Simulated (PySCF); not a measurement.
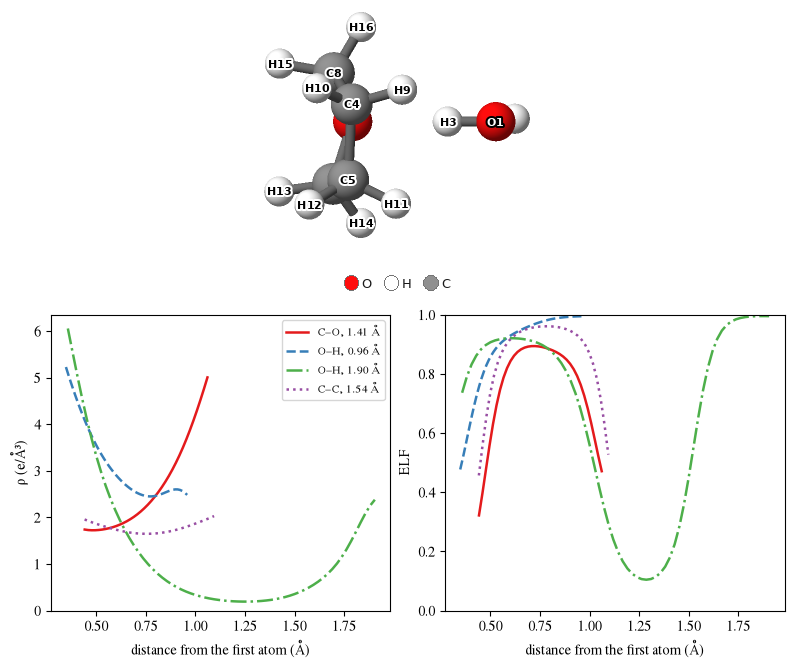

Figure. H2O···C4H8O (SMILES O.C1CCOC1). Total electron density and electron localisation function along straight lines between neighbouring atoms. The curves leave out the atomic cores. The structure is drawn too.

Geometry: GFN2-xTB.

These are results of PBE0-D3(BJ)/def2-SVPD, SCF density, gas phase (PySCF), not measurements.

The calculation's input:

```
{"job": {"kind": "inter", "xc": "PBE0", "basis": "def2-SVPD", "disp": "d3bj", "pairs": false}, "charge": 0, "multiplicity": 1, "parts": [{"atoms": "0-2", "charge": 0, "multiplicity": 1}, {"atoms": "3-15", "charge": 0, "multiplicity": 1}]}
O      1.232737     0.690475     0.451992
H      0.320204     0.636413     0.163937
H      1.495953    -0.212916     0.684947
C      3.933716    -0.890899     2.115195
C      4.275867    -1.271929     0.663348
C      3.138613    -2.228038     0.265203
O      2.076173    -1.963317     1.160798
C      2.687280    -1.735913     2.415861
H      3.692099     0.168476     2.183853
H      4.741259    -1.113694     2.808971
H      4.273572    -0.391570     0.024283
H      5.244992    -1.759120     0.580915
H      3.457015    -3.274027     0.374019
H      2.769103    -2.071410    -0.747996
H      2.969527    -2.697574     2.867393
H      1.962596    -1.235528     3.057576
```

Launched as:

```sh
OMP_NUM_THREADS=1 python cluster_run.py task.json out
```

> What can be read from the curves?

C–O (1.41 Å): the density is about 2.1 e/Å³ at the midpoint, with its minimum of 1.7 e/Å³ about 0.5 Å from C; the ELF peaks at about 0.90 between the atoms; a shared but strongly polarised pair.
O–H (0.96 Å): the density is about 3.7 e/Å³ at the midpoint; the ELF climbs to about 1 towards the hydrogen, as it does in any bond to H (a covalent bond by its length).
O7···H3 (1.90 Å): the density falls to about 0.19 e/Å³ on the way; the ELF dips to about 0.10 between them; a closed-shell contact with the geometry of a hydrogen bond.
C–C (1.54 Å): ρ at the midpoint is about 1.6 e/Å³; the ELF peaks at about 0.95 between the atoms: localised, covalent bonding.

Timing: the PySCF run behind this (16 atoms in its input) took 33 s on one thread of Intel Xeon 6975P-C, with a peak memory of 0.62 GiB. The host was shared, so the time is rough.
